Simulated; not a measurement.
## PbS: single-point calculation

System: PbS (2 atoms in the cell).
Method: DFT, r2SCAN, plane waves, PAW, no spin polarisation.

The structure was built on a prototype by a generator. The run did not end well. The geometry comes from this level: r2SCAN. Figures and captions count atoms from 1; the log counts them from 0 in places.

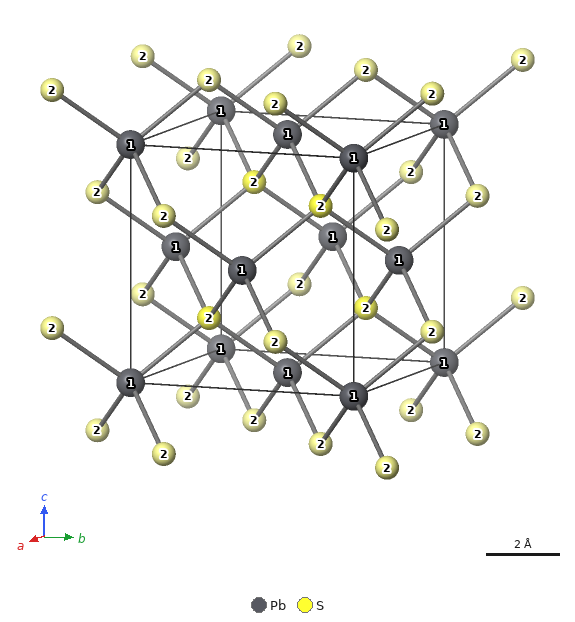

The structure as given in the input (ball-and-stick view of the cell 4 times as large as that of the calculation, set on its symmetry axes, seen slightly off an axis; neighbours outside the cell are drawn fainter; atoms are numbered from 1 in the order of the input). Near neighbours in the crystal (not all of them lie inside the picture): Pb has 4 S at 2.86 Å; S has 4 Pb at 2.86 Å.

Input file
```yaml
crystal:
  lattice:
    - [0.0, 3.3009774971, 3.3009774971]
    - [3.3009774971, 0.0, 3.3009774971]
    - [3.3009774971, 3.3009774971, 0.0]
  atoms:
    - { symbol: Pb, position: [0.0, 0.0, 0.0] }
    - { symbol: S, position: [0.25, 0.25, 0.25] }
kpoints:
  mp_grid: { grid: [4, 4, 4] }
hamiltonian:
  xc: r2scan
scf:
  occupations: { method: fixed }
  n_extra_bands: 4
  max_iter: 3
output:
  forces: true
  stress: true
  eigenvalues: true
```

Hardware: 4 threads of an x86-64 CPU, shared host.

Run as:
```bash
dft run input.yaml --threads 4 --pin off --max-ram 3686MiB --backend cpu --events-out ev --progress --plain --runs-dir out
```

The program's output
```
scf.n_extra_bands = 4 over 10 filled bands (N_el = 20.0): the run solves 14 bands
Engine: dft, x86_64-unknown-linux-gnu
Pseudopotentials: kind: paw
Pseudopotential: Pb, paw, valence charge 14, recommended cutoff 500 eV (meta_gga), Pb.paw
Pseudopotential: S, paw, valence charge 6, recommended cutoff 500 eV (meta_gga), S.paw
Functional definition: r2SCAN
  parameter k0 = 0.174
  parameter k1 = 0.065
  parameter a1 = 4.9479
  exchange = r2scan_x(k0 = k0, k1 = k1, a1 = a1)
  correlation = r2scan_c
Crystal: 2 atoms, lattice volume = 71.938 Å³
Basis set: ecut = 500 eV, 1837 PW (Γ), exchange–correlation on 144×144×144 points (64 copies of the dense FFT grid, shifted against one another)
Bands: 14, of which v1, the nominal top of the filled ones, is band 10 counted from 1 (9 counted from 0)
Symmetry: 24 space group operations
Space group: F-43m (ITA 216), of the structure as read, at distance tolerance 4.2e-5 Å
k-points: 8 of 64 (time reversal used)
Non-local potential: Pb, projectors of the file, l = 0: 2, l = 1: 2, l = 2: 2, l = 3: 2
Non-local potential: S, projectors of the file, l = 0: 2, l = 1: 2, l = 2: 2
PAW form: soft (Blöchl's): semilocal exchange-correlation on the pseudo side does not see the compensation charge
PAW frozen core: Pb, regenerated for the run's functional (the file was generated under x = pbe(κ = 0.804, μ = 0.2195149727645171), c = pbe(β = 0.06672455060314922))
PAW frozen core: S, regenerated for the run's functional (the file was generated under x = pbe(κ = 0.804, μ = 0.2195149727645171), c = pbe(β = 0.06672455060314922))
PAW one-centre angular grid: Pb, 590 points (default); XC on 160 Gauss nodes
PAW one-centre angular grid: S, 302 points (default); XC on 160 Gauss nodes
Initial density: superposition of atomic densities (neutral atoms: chi_scale 0, normalization atom), corrected by the library's trained network
Initial wavefunctions: pseudopotential atomic-orbital guess
Functional: x = r2scan, c = r2scan; τ floored in thin density (d = 2e-4 eV/Å³)
SCF iter   1: F=—  HF=-12827.505611 eV  |F-HF|=—  |Δ(HF+E_count)|=         —  Δρ=5.18e-3  dr2=1.79e-2  dr2_τ=3.56e-3  ethr=1.77e-3  ⟨swp⟩=6.2  Hψ=1400  notcnv=0
preconditioner: auto → none  [insulator: Δε(μ)=1.000 eV  Ē_g=15.661 eV  n_scr=14 (ndim 8)  ℏωp=19.6 eV  f_vac=0.122  ε∞_Penn≈2.6]
SCF iter   2: F=—  HF=-12827.508892 eV  |F-HF|=—  |Δ(HF+E_count)|=   3.28e-3  Δρ=1.97e-3  dr2=1.84e-3  dr2_τ=1.42e-4  ethr=8.94e-5  ⟨swp⟩=4.0  Hψ=727  notcnv=0
SCF iter   3: F=—  HF=-12827.508950 eV  |F-HF|=—  |Δ(HF+E_count)|=   5.83e-5  Δρ=6.65e-4  dr2=4.53e-4  dr2_τ=2.92e-5  ethr=9.20e-6  ⟨swp⟩=3.0  Hψ=577  notcnv=0
Error: did not converge after 3 iterations: dr2 = 4.53e-4 (threshold 1.00e-7), under the density mixer `msr1`, which `scf.mixing.algorithm: auto` chose by the deck's other keys (type `scf.mixing.algorithm: msr1` to keep it); at k-index 6, counted from 0 in this SCF's own list of k-points, the highest band that the last eigensolve's fill by count filled, 4.102785 eV, and the lowest that it left empty, 5.554093 eV, lay 1.451e0 eV apart, the closest at any k-point: where those lie closer than the levels still move from one iteration to the next, and no symmetry of the run holds them equal, such a fill need not settle, and opposed starting moments at zero total moment, or else a narrow smearing, may settle it (`scf.occupations.method`, Limitations, in the input reference); raise `scf.max_iter`, which need not help a stalled SCF, or adjust the mixing (`scf.mixing`) or, under a smearing, its width (`scf.occupations.width`, in either direction: another width is another result); this SCF holds its density and magnetisation to the symmetry operations that it keeps, and cannot end on a state that breaks one of them: if the state sought breaks one, re-run with `crystal.symmetry.detect: false`, without `crystal.symmetry.time_reversal: true`, on a non-collinear deck whose state breaks time reversal, with `crystal.symmetry.time_reversal: false` beside it (there exact exchange or a DFT+U term alone can polarise the run; a magnetic state wants starting moments), where the deck allows it (that run may end on another state, and need not converge either); this run sums exchange and correlation on more points than the dense box has (`basis.xc_grid`), where a deck that converges on the dense box may not converge: try another level (where the key is left out runs that use forces, runs that use the stress, dielectric runs by a finite field, finite-displacement phonons, runs of phonons.displacement_patterns under a GGA or a meta-GGA, phonons by method: dfpt, dielectric runs by the response, runs on support functions, runs on PAW files under a meta-GGA or a hybrid on one, runs at kind: all_electron or under a hybrid on a GGA, runs under a text's formulas of a gradient, and runs on PAW files that evaluate rPW86 or Becke's exchange or LYP's correlation can take a finer level, which can go by the root key accuracy; a number is taken as typed), or, where it is served, `1`, the dense box, on which forces and the stress change with where the atoms sit on the grid; a lower level also moves a field's Born charges, by the response (dielectric, § Limitations, in the input reference) or by a finite field; under a meta-GGA, try another mixer (`scf.mixing.algorithm: anderson` or `broyden`); mind that the stability of the state on which such a run converges can go unchecked at the default of `scf.lower_state_search`; see `basis.xc_grid`, Limitations — the other mixer that `auto` picks from is left to try (`scf.mixing.algorithm: broyden`); it can need more iterations, either can converge an SCF that the other leaves open, and the two can end on different states; the input reference at `scf.mixing.algorithm` says more, and from which start to try it
```

Outcome

- outcome: not converged
- space group (tolerance 0.01 Å): F-43m (216)
- wall time: 2.2 s (CPU time 5.2 s)
- peak memory: 0.47 GiB

Diagnosis

Some settings of this run were drawn to be unusual or wrong. The run did not converge: “did not converge after 3 iterations: dr2 = 4.53e-4 (threshold 1.00e-7), under the density mixer `msr1`, which `scf.mixing.algorithm: auto` chose by the deck's other keys (type `scf.mixing.algorithm: msr1` to keep it) …” Its last values are not results.
